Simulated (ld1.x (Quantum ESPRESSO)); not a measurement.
## Pseudopotential generation, with input and output: At

Astatine (At, Z = 85), core [Xe] 4f14 5d10, reference valence 6s2 6p5, valence charge 7. Level asked for: ultrasoft potential, BLYP, fully relativistic, made with ld1.x (Quantum ESPRESSO) 7.5.

The input:
```
 &input
   title='At', zed=85., rel=2, dft='BLYP', iswitch=3,
   config='[Xe] 4f14 5d10 6s2 6p5 6d-2', rel_dist='average',
   nld=5, rlderiv=2.55, eminld=-3.0, emaxld=5.0, deld=0.02
 /
 &inputp
   pseudotype=3, tm=.true., lloc=-1, rcloc=1.25,
   nlcc=.true., new_core_ps=.true.,
   which_augfun='PSQ', rmatch_augfun_nc=.true.,
   file_pseudopw='At.UPF', file_wfcaegen='ae.wfc', file_wfcncgen='nc.wfc', file_beta='beta', file_chi='chi', file_wfcusgen='us.wfc'
 /
6
6S  1  0   2.00   0.00  1.00  1.30  0.0
6S  1  0   0.00  -0.45  1.00  1.30  0.0
6P  2  1   5.00   0.00  2.20  2.35  0.0
6P  2  1   0.00   4.80  2.20  2.35  0.0
6D  3  2  -2.00   0.05  1.60  1.75  0.0
6D  3  2  -2.00   2.35  1.60  1.75  0.0
 &test
   configts(1)='6s2 6p5'
 /
```

Hardware: 1 CPU thread, shared host.

Run as:
```bash
ld1.x < At.in > At.out
```

Output:
```
     Program LD1 v.7.5
     --------------------------- All-electron run ----------------------------

     At
     dirac relativistic calculation

     atomic number is 85.00
     dft =BLYP   lsd =0 sic =0 latt =0  beta=0.20 tr2=1.0E-14
     Exchange-correlation= BLYP
                           (   1   3   1   3   0   0   0)
     mesh =1285 r(mesh) = 100.21809 a.u. xmin = -7.00 dx = 0.01250
     1 Ry =  13.60569312 eV, c = 137.03599908

     n l j   nl                  e(Ry)          e(Ha)          e(eV)
     Spin orbit split results
     1 0 0.5 1S 1( 2.00)     -7038.7177     -3519.3588    -95766.6324
     2 0 0.5 2S 1( 2.00)     -1274.7830      -637.3915    -17344.3067
     2 1 0.5 2P 1( 2.00)     -1225.7124      -612.8562    -16676.6674
     2 1 1.5 2P 1( 4.00)     -1034.5084      -517.2542    -14075.2044
     3 0 0.5 3S 1( 2.00)      -310.9377      -155.4689     -4230.5232
     3 1 0.5 3P 1( 2.00)      -288.7634      -144.3817     -3928.8259
     3 1 1.5 3P 1( 4.00)      -245.6599      -122.8300     -3342.3735
     4 0 0.5 4S 1( 2.00)       -73.1846       -36.5923      -995.7271
     4 1 0.5 4P 1( 2.00)       -63.4657       -31.7328      -863.4942
     4 1 1.5 4P 1( 4.00)       -52.6991       -26.3495      -717.0076
     3 2 1.5 3D 1( 4.00)      -209.6558      -104.8279     -2852.5122
     3 2 2.5 3D 1( 6.00)      -200.5951      -100.2976     -2729.2354
     5 0 0.5 5S 1( 2.00)       -13.6375        -6.8187      -185.5475
     5 1 0.5 5P 1( 2.00)       -10.1665        -5.0833      -138.3229
     5 1 1.5 5P 1( 4.00)        -7.9697        -3.9849      -108.4337
     4 2 1.5 4D 1( 4.00)       -36.9755       -18.4877      -503.0768
     4 2 2.5 4D 1( 6.00)       -34.9689       -17.4845      -475.7762
     4 3 2.5 4F 1( 6.00)       -14.4771        -7.2385      -196.9706
     4 3 3.5 4F 1( 8.00)       -13.9998        -6.9999      -190.4763
     5 2 1.5 5D 1( 4.00)        -3.0483        -1.5241       -41.4742
     5 2 2.5 5D 1( 6.00)        -2.7606        -1.3803       -37.5595
     6 0 0.5 6S 1( 2.00)        -1.4049        -0.7025       -19.1152
     6 1 0.5 6P 1( 1.67)        -0.6399        -0.3200        -8.7069
     6 1 1.5 6P 1( 3.33)        -0.4217        -0.2108        -5.7374
     Averaged results
     1 0     1S 1( 2.00)     -7038.7177     -3519.3588    -95766.6324
     2 0     2S 1( 2.00)     -1274.7830      -637.3915    -17344.3067
     2 1     2P 1( 6.00)     -1098.2431      -549.1216    -14942.3587
     3 0     3S 1( 2.00)      -310.9377      -155.4689     -4230.5232
     3 1     3P 1( 6.00)      -260.0277      -130.0139     -3537.8577
     4 0     4S 1( 2.00)       -73.1846       -36.5923      -995.7271
     4 1     4P 1( 6.00)       -56.2879       -28.1440      -765.8365
     3 2     3D 1(10.00)      -204.2194      -102.1097     -2778.5461
     5 0     5S 1( 2.00)       -13.6375        -6.8187      -185.5475
     5 1     5P 1( 6.00)        -8.7020        -4.3510      -118.3967
     4 2     4D 1(10.00)       -35.7715       -17.8858      -486.6965
     4 3     4F 1(14.00)       -14.2043        -7.1022      -193.2596
     5 2     5D 1(10.00)        -2.8757        -1.4378       -39.1253
     6 0     6S 1( 2.00)        -1.4049        -0.7025       -19.1152
     6 1     6P 1( 5.00)        -0.4944        -0.2472        -6.7272

     final scf error:  6.2E-15 reached in  29 iterations

     Etot =  -45857.590945 Ry,  -22928.795473 Ha, -623924.309760 eV

     Ekin =   54168.879476 Ry,   27084.439738 Ha,  737005.150965 eV
     Encl = -116710.539959 Ry,  -58355.269980 Ha,-1587927.790904 eV
     Eh   =   17517.796897 Ry,    8758.898448 Ha,  238341.768765 eV
     Exc  =    -833.727358 Ry,    -416.863679 Ha,  -11343.438587 eV

     normalization and overlap integrals

     s(1S/1S) =  1.000000  <r> =   0.0153  <r2> =    0.0003  r(max) =   0.0093
     s(2S/2S) =  1.000000  <r> =   0.0636  <r2> =    0.0048  r(max) =   0.0541
     s(2P/2P) =  1.000000  <r> =   0.0520  <r2> =    0.0034  r(max) =   0.0400
     s(2P/2P) =  1.000000  <r> =   0.0613  <r2> =    0.0046  r(max) =   0.0477
     s(3S/3S) =  1.000000  <r> =   0.1652  <r2> =    0.0314  r(max) =   0.1526
     s(3P/3P) =  1.000000  <r> =   0.1559  <r2> =    0.0284  r(max) =   0.1433
     s(3P/3P) =  1.000000  <r> =   0.1728  <r2> =    0.0347  r(max) =   0.1584
     s(4S/4S) =  1.000000  <r> =   0.3630  <r2> =    0.1489  r(max) =   0.3438
     s(4P/4P) =  1.000000  <r> =   0.3632  <r2> =    0.1503  r(max) =   0.3395
     s(4P/4P) =  1.000000  <r> =   0.3983  <r2> =    0.1803  r(max) =   0.3753
     s(3D/3D) =  1.000000  <r> =   0.1498  <r2> =    0.0263  r(max) =   0.1234
     s(3D/3D) =  1.000000  <r> =   0.1548  <r2> =    0.0280  r(max) =   0.1281
     s(5S/5S) =  1.000000  <r> =   0.7890  <r2> =    0.6970  r(max) =   0.7370
     s(5P/5P) =  1.000000  <r> =   0.8346  <r2> =    0.7840  r(max) =   0.7652
     s(5P/5P) =  1.000000  <r> =   0.9206  <r2> =    0.9541  r(max) =   0.8456
     s(4D/4D) =  1.000000  <r> =   0.4000  <r2> =    0.1847  r(max) =   0.3614
     s(4D/4D) =  1.000000  <r> =   0.4111  <r2> =    0.1948  r(max) =   0.3706
     s(4F/4F) =  1.000000  <r> =   0.4150  <r2> =    0.2045  r(max) =   0.3270
     s(4F/4F) =  1.000000  <r> =   0.4209  <r2> =    0.2103  r(max) =   0.3312
     s(5D/5D) =  1.000000  <r> =   1.1033  <r2> =    1.3980  r(max) =   0.9463
     s(5D/5D) =  1.000000  <r> =   1.1408  <r2> =    1.4961  r(max) =   0.9825
     s(6S/6S) =  1.000000  <r> =   1.9552  <r2> =    4.3133  r(max) =   1.7243
     s(6P/6P) =  1.000000  <r> =   2.3783  <r2> =    6.4953  r(max) =   1.9785
     s(6P/6P) =  1.000000  <r> =   2.7749  <r2> =    8.9033  r(max) =   2.2702

     ------------------------ End of All-electron run ------------------------

     --------------------- Generating US pseudopotential ---------------------

      Generating local potential from pseudized AE potential:
      Matching radius rcloc =   1.2500

      Local pseudo, rcloc= 1.262 Estimated cut-off energy=    15.80 Ry

      Computing core charge for nlcc:

       r > 1.56 : true rho core
      Core charge pseudized with two Bessel functions
      Integrated core pseudo-charge :  19.64

     Fully relativistic calculation: |psi|^2

     Wfc 6S LC norm =  0.99984948 SC norm =  0.00014878 missing  0.00000174

     Wfc 6P LC norm =  0.99990034 SC norm =  0.00009926 missing  0.00000040

     Wfc 6P LC norm =  0.99992796 SC norm =  0.00006708 missing  0.00000496
      Wfc-us  6S rcutus= 1.293  Estimated cut-off energy=    68.24 Ry
      Wfc-us  6S rcutus= 1.293  Estimated cut-off energy=    69.09 Ry
      Wfc-us  6P rcutus= 2.357  Estimated cut-off energy=    14.03 Ry
      Wfc-us  6P rcutus= 2.357  Estimated cut-off energy=    13.61 Ry
      Wfc-us  6P rcutus= 2.357  Estimated cut-off energy=    29.12 Ry
      Wfc-us  6P rcutus= 2.357  Estimated cut-off energy=    27.20 Ry
      Wfc-us  6D rcutus= 1.746  Estimated cut-off energy=    68.92 Ry
      Wfc-us  6D rcutus= 1.746  Estimated cut-off energy=    67.78 Ry
      Wfc-us  6D rcutus= 1.746  Estimated cut-off energy=    32.89 Ry
      Wfc-us  6D rcutus= 1.746  Estimated cut-off energy=    32.33 Ry

     Q pseudized with Bessel functions
     Expected ecutrho=     358.5110 due to l1=  0   l2=  2

       Warning: n=1, l=0 expected 0 nodes, found 1
       Setting wfc to zero for this iteration
       (This warning will only be printed once per wavefunction)

       Zero norm: self consistency problem; state:  1 (l=  0, j=0.5)

     ------------------- End of pseudopotential generation -------------------

     --------------------------- All-electron run ----------------------------

     At
     dirac relativistic calculation

     atomic number is 85.00
     dft =BLYP   lsd =0 sic =0 latt =0  beta=0.20 tr2=1.0E-14
     Exchange-correlation= BLYP
                           (   1   3   1   3   0   0   0)
     mesh =1285 r(mesh) = 100.21809 a.u. xmin = -7.00 dx = 0.01250
     1 Ry =  13.60569312 eV, c = 137.03599908

     n l j   nl                  e(Ry)          e(Ha)          e(eV)
     Spin orbit split results
     1 0 0.5 1S 1( 2.00)     -7038.7177     -3519.3588    -95766.6324
     2 0 0.5 2S 1( 2.00)     -1274.7830      -637.3915    -17344.3067
     2 1 0.5 2P 1( 2.00)     -1225.7124      -612.8562    -16676.6674
     2 1 1.5 2P 1( 4.00)     -1034.5084      -517.2542    -14075.2044
     3 0 0.5 3S 1( 2.00)      -310.9377      -155.4689     -4230.5232
     3 1 0.5 3P 1( 2.00)      -288.7634      -144.3817     -3928.8259
     3 1 1.5 3P 1( 4.00)      -245.6599      -122.8300     -3342.3735
     4 0 0.5 4S 1( 2.00)       -73.1846       -36.5923      -995.7271
     4 1 0.5 4P 1( 2.00)       -63.4657       -31.7328      -863.4942
     4 1 1.5 4P 1( 4.00)       -52.6991       -26.3495      -717.0076
     3 2 1.5 3D 1( 4.00)      -209.6558      -104.8279     -2852.5122
     3 2 2.5 3D 1( 6.00)      -200.5951      -100.2976     -2729.2354
     5 0 0.5 5S 1( 2.00)       -13.6375        -6.8187      -185.5475
     5 1 0.5 5P 1( 2.00)       -10.1665        -5.0833      -138.3229
     5 1 1.5 5P 1( 4.00)        -7.9697        -3.9849      -108.4337
     4 2 1.5 4D 1( 4.00)       -36.9755       -18.4877      -503.0768
     4 2 2.5 4D 1( 6.00)       -34.9689       -17.4845      -475.7762
     4 3 2.5 4F 1( 6.00)       -14.4771        -7.2385      -196.9706
     4 3 3.5 4F 1( 8.00)       -13.9998        -6.9999      -190.4763
     5 2 1.5 5D 1( 4.00)        -3.0483        -1.5241       -41.4742
     5 2 2.5 5D 1( 6.00)        -2.7606        -1.3803       -37.5595
     6 0 0.5 6S 1( 2.00)        -1.4049        -0.7025       -19.1152
     6 1 0.5 6P 1( 1.67)        -0.6399        -0.3200        -8.7069
     6 1 1.5 6P 1( 3.33)        -0.4217        -0.2108        -5.7374
     Averaged results
     1 0     1S 1( 2.00)     -7038.7177     -3519.3588    -95766.6324
     2 0     2S 1( 2.00)     -1274.7830      -637.3915    -17344.3067
     2 1     2P 1( 6.00)     -1098.2431      -549.1216    -14942.3587
     3 0     3S 1( 2.00)      -310.9377      -155.4689     -4230.5232
     3 1     3P 1( 6.00)      -260.0277      -130.0139     -3537.8577
     4 0     4S 1( 2.00)       -73.1846       -36.5923      -995.7271
     4 1     4P 1( 6.00)       -56.2879       -28.1440      -765.8365
     3 2     3D 1(10.00)      -204.2194      -102.1097     -2778.5461
     5 0     5S 1( 2.00)       -13.6375        -6.8187      -185.5475
     5 1     5P 1( 6.00)        -8.7020        -4.3510      -118.3967
     4 2     4D 1(10.00)       -35.7715       -17.8858      -486.6965
     4 3     4F 1(14.00)       -14.2043        -7.1022      -193.2596
     5 2     5D 1(10.00)        -2.8757        -1.4378       -39.1253
     6 0     6S 1( 2.00)        -1.4049        -0.7025       -19.1152
     6 1     6P 1( 5.00)        -0.4944        -0.2472        -6.7272

     final scf error:  6.2E-15 reached in  29 iterations

     Etot =  -45857.590945 Ry,  -22928.795473 Ha, -623924.309760 eV

     Ekin =   54168.879476 Ry,   27084.439738 Ha,  737005.150965 eV
     Encl = -116710.539959 Ry,  -58355.269980 Ha,-1587927.790904 eV
     Eh   =   17517.796897 Ry,    8758.898448 Ha,  238341.768765 eV
     Exc  =    -833.727358 Ry,    -416.863679 Ha,  -11343.438587 eV

     normalization and overlap integrals

     s(1S/1S) =  1.000000  <r> =   0.0153  <r2> =    0.0003  r(max) =   0.0093
     s(2S/2S) =  1.000000  <r> =   0.0636  <r2> =    0.0048  r(max) =   0.0541
     s(2P/2P) =  1.000000  <r> =   0.0520  <r2> =    0.0034  r(max) =   0.0400
     s(2P/2P) =  1.000000  <r> =   0.0613  <r2> =    0.0046  r(max) =   0.0477
     s(3S/3S) =  1.000000  <r> =   0.1652  <r2> =    0.0314  r(max) =   0.1526
     s(3P/3P) =  1.000000  <r> =   0.1559  <r2> =    0.0284  r(max) =   0.1433
     s(3P/3P) =  1.000000  <r> =   0.1728  <r2> =    0.0347  r(max) =   0.1584
     s(4S/4S) =  1.000000  <r> =   0.3630  <r2> =    0.1489  r(max) =   0.3438
     s(4P/4P) =  1.000000  <r> =   0.3632  <r2> =    0.1503  r(max) =   0.3395
     s(4P/4P) =  1.000000  <r> =   0.3983  <r2> =    0.1803  r(max) =   0.3753
     s(3D/3D) =  1.000000  <r> =   0.1498  <r2> =    0.0263  r(max) =   0.1234
     s(3D/3D) =  1.000000  <r> =   0.1548  <r2> =    0.0280  r(max) =   0.1281
     s(5S/5S) =  1.000000  <r> =   0.7890  <r2> =    0.6970  r(max) =   0.7370
     s(5P/5P) =  1.000000  <r> =   0.8346  <r2> =    0.7840  r(max) =   0.7652
     s(5P/5P) =  1.000000  <r> =   0.9206  <r2> =    0.9541  r(max) =   0.8456
     s(4D/4D) =  1.000000  <r> =   0.4000  <r2> =    0.1847  r(max) =   0.3614
     s(4D/4D) =  1.000000  <r> =   0.4111  <r2> =    0.1948  r(max) =   0.3706
     s(4F/4F) =  1.000000  <r> =   0.4150  <r2> =    0.2045  r(max) =   0.3270
     s(4F/4F) =  1.000000  <r> =   0.4209  <r2> =    0.2103  r(max) =   0.3312
     s(5D/5D) =  1.000000  <r> =   1.1033  <r2> =    1.3980  r(max) =   0.9463
     s(5D/5D) =  1.000000  <r> =   1.1408  <r2> =    1.4961  r(max) =   0.9825
     s(6S/6S) =  1.000000  <r> =   1.9552  <r2> =    4.3133  r(max) =   1.7243
     s(6P/6P) =  1.000000  <r> =   2.3783  <r2> =    6.4953  r(max) =   1.9785
     s(6P/6P) =  1.000000  <r> =   2.7749  <r2> =    8.9033  r(max) =   2.2702

     ------------------------ End of All-electron run ------------------------

     Computing logarithmic derivative in   2.55645

 %%%%%%%%%%%%%%%%%%%%%%%%%%%%%%%%%%%%%%%%%%%%%%%%%%%%%%%%%%%%%%%%%%%%%%%%%%%%%%
     Error in routine chargeps (1):
     negative rho
 %%%%%%%%%%%%%%%%%%%%%%%%%%%%%%%%%%%%%%%%%%%%%%%%%%%%%%%%%%%%%%%%%%%%%%%%%%%%%%

     stopping ...
```

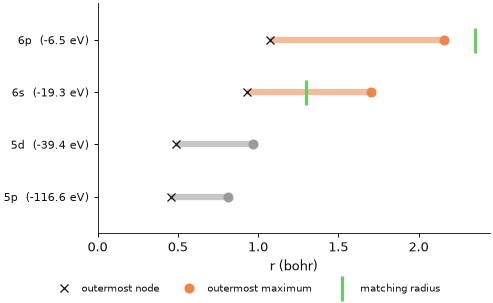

**Figure 1.** Outer shells of the all-electron reference atom: each bar runs from the outermost node (or the nucleus) to the outermost maximum of u(r); the tick is the radius chosen for the pseudo-wave. Shells without a tick have no pseudo-wave of their own. Levels, nodes and maxima are from ld1.x, scalar-relativistic.

- Radii against the shells: 6s: 1.30 bohr, between node and maximum; 6p: 2.35 bohr, outside the maximum.

Outcome:

| quantity | value |
| --- | --- |
| outcome | ended with an error |
| wall time | 0.8 s |

Diagnosis:

The generator stopped with the message “chargeps: negative rho”. In words: the spherical valence density built from the smooth waves and the augmentation charge turned negative at some radius.
